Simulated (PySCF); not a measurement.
Run report: RbN, single-point calculation

- system: RbN, multiplicity 3
- method: UHF/lanl2dz, mp2 (PySCF 2.14.0)

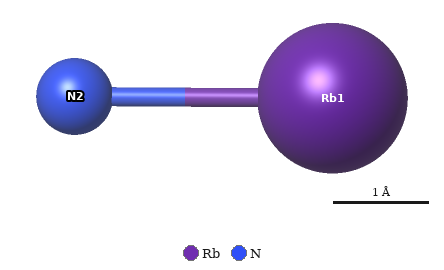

Figure 1. The input geometry (ball-and-stick view, seen at a tilt; atoms are numbered from 1 in the order of the input). Sticks mark near contacts. Bond lengths as drawn: N–Rb 2.71 Å.

### The input
```python
from pyscf import gto, scf, mp

mol = gto.M(
    atom='Rb 0 0 0; N 0 0 2.715',
    basis='lanl2dz',
    ecp={'Rb': 'lanl2dz'},
    charge=0,
    spin=2,
    verbose=4,
)
mf = scf.UHF(mol)
mf = mf.newton()
mf.kernel()
mp.MP2(mf, frozen=1).kernel()
mf.dip_moment()
print('orbital energies (hartree):', [e[max(0, n-3):n+3].round(4) for e, n in zip(mf.mo_energy, mol.nelec)])
```

Run as:
```bash
python input.py
```

### What the program printed
```
PySCF version 2.14.0

[INPUT] verbose = 4
[INPUT] num. atoms = 2
[INPUT] num. electrons = 16
[INPUT] charge = 0
[INPUT] spin (= nelec alpha-beta = 2S) = 2
[INPUT] symmetry False subgroup None
[INPUT] Mole.unit = angstrom
[INPUT] Symbol           X                Y                Z      unit          X                Y                Z       unit  Magmom
[INPUT]  1 Rb     0.000000000000   0.000000000000   0.000000000000 AA    0.000000000000   0.000000000000   0.000000000000 Bohr   0.0
[INPUT]  2 N      0.000000000000   0.000000000000   2.715000000000 AA    0.000000000000   0.000000000000   5.130606428194 Bohr   0.0

nuclear repulsion = 12.2792501981436
number of shells = 10
number of NR pGTOs = 48
number of NR cGTOs = 21
basis = lanl2dz
ecp = {'Rb': 'lanl2dz'}

******** <class 'pyscf.soscf.newton_ah.SecondOrderUHF'> ********
method = SecondOrderUHF
initial guess = minao
damping factor = 0
level_shift factor = 0
DIIS = <class 'pyscf.scf.diis.CDIIS'>
diis_start_cycle = 1
diis_space = 8
diis_damp = 0
SCF conv_tol = 1e-09
SCF conv_tol_grad = None
SCF max_cycles = 50
direct_scf = True
direct_scf_tol = 1e-13
number electrons alpha = 9  beta = 7
******** <class 'pyscf.scf.uhf.UHF'> Newton solver flags ********
SCF tol = 1e-09
conv_tol_grad = None
max. SCF cycles = 50
direct_scf = True
direct_scf_tol = 1e-13
max_cycle_inner = 12
max_stepsize = 0.05
ah_start_tol = 1e+09
ah_level_shift = 0
ah_conv_tol = 1e-12
ah_lindep = 1e-14
ah_start_cycle = 1
ah_max_cycle = 40
ah_grad_trust_region = 2.5
kf_interval = 4
kf_trust_region = 5
canonicalization = True
Set conv_tol_grad to 3.16228e-05
  alpha nocc = 9  HOMO = -0.18213299852666  LUMO = -0.0231907874770743

WARN: beta  nocc = 7  HOMO -0.182920675242947 >= LUMO -0.182920675242945

WARN: HOMO -0.18213299852666 >= LUMO -0.182920675242945

Initial guess E= -77.9084756010811  |g|= 0.119563
macro= 0  E= -77.9264770072638  delta_E= -0.0180014  |g|= 0.0145034  3 KF 9 JK
macro= 1  E= -77.9270195926291  delta_E= -0.000542585  |g|= 0.00193387  3 KF 10 JK
macro= 2  E= -77.9275175093572  delta_E= -0.000497917  |g|= 0.00185632  2 KF 8 JK
macro= 3  E= -77.9292363198308  delta_E= -0.00171881  |g|= 0.00515481  2 KF 9 JK
macro= 4  E= -77.9296957446219  delta_E= -0.000459425  |g|= 0.00105626  3 KF 9 JK
macro= 5  E= -77.9296981218267  delta_E= -2.3772e-06  |g|= 7.54478e-05  2 KF 8 JK
macro= 6  E= -77.9296981218267  delta_E= 4.26326e-14  |g|= 6.5206e-06  1 KF 2 JK
Canonicalize SCF orbitals
macro X = 7  E=-77.9296981218267  |g|= 6.5206e-06  total 17 KF 63 JK
converged SCF energy = -77.9296981218267  <S^2> = 2.7781515  2S+1 = 3.4803169

******** <class 'pyscf.mp.ump2.UMP2'> ********
nocc = (np.int64(8), np.int64(6)), nmo = (20, 20)
frozen orbitals 1
E(UMP2) = -77.9654439380623  E_corr = -0.0357458162356192
E(SCS-UMP2) = -77.9622376709642  E_corr = -0.0325395491375585
E_corr(same-spin) = -0.0119485734752129
E_corr(oppo-spin) = -0.0237972427604063
Dipole moment(X, Y, Z, Debye): -0.00000, -0.00000, -2.86901
orbital energies (hartree): [array([-0.5607, -0.5593, -0.5463,  0.0024,  0.0189,  0.0284]), array([-0.8298, -0.7309, -0.0992, -0.0182,  0.0124,  0.0267])]
```

### Key numbers

| quantity | value |
| --- | --- |
| outcome | converged |
| SCF energy | −77.929698 hartree |
| ⟨S²⟩ | 2.778 |
| dipole moment | 2.87 D |
| hardware | 1 CPU thread, shared host |
| wall time | 0.9 s |

### Remarks

⟨S²⟩ is 2.78 against 2.00 for a pure state: the solution is spin-contaminated.
